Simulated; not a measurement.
# Layer-resolved density of states of ZrSi₂N₄ monolayer

The density of states of ZrSi₂N₄ monolayer, projected onto the atoms of each layer (PBE-D3(BJ), 60 × 60 k-points in the plane). Symbols along the top name the layers, the dashed line is the valence edge. The brightest or darkest 1 % of values share one colour.

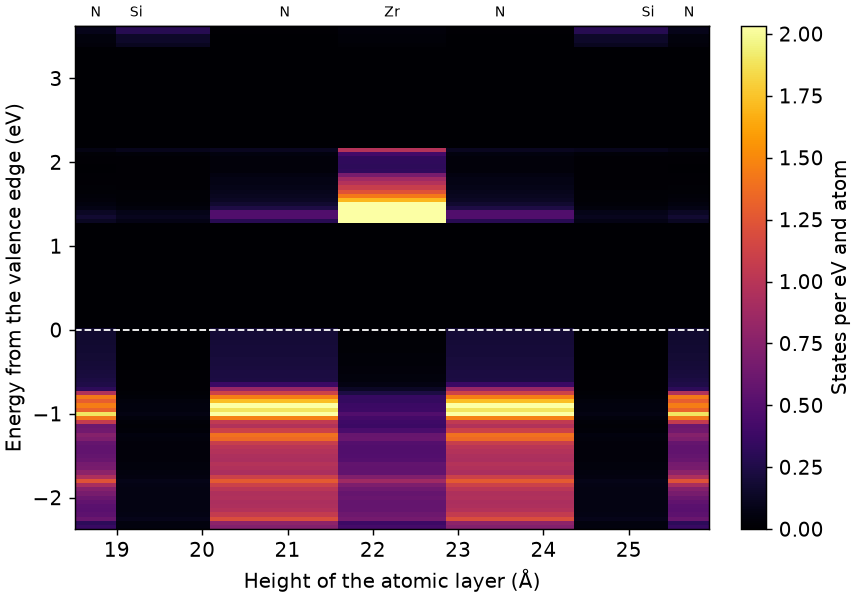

On this mesh of k-points the gap is 1.28 eV, and no layer has states in it. In the top 1 eV of the valence band the N layers at 21.0 and 23.5 Å have the most states per atom (0.69 per eV), in the lowest 1 eV of the conduction band the Zr layer at 22.2 Å (1.47). The sheet is a model: the run doesn't tell whether it can be made.

Values given without a source come from calculations.

The run (SCF, bands and DOS, PBE-D3(BJ), ZrSi2N4, 7 atoms, k-mesh 60×60×1, cutoff 420 eV) took 58 s on 8 threads of AMD EPYC 7B13 (Zen 3), shared host.
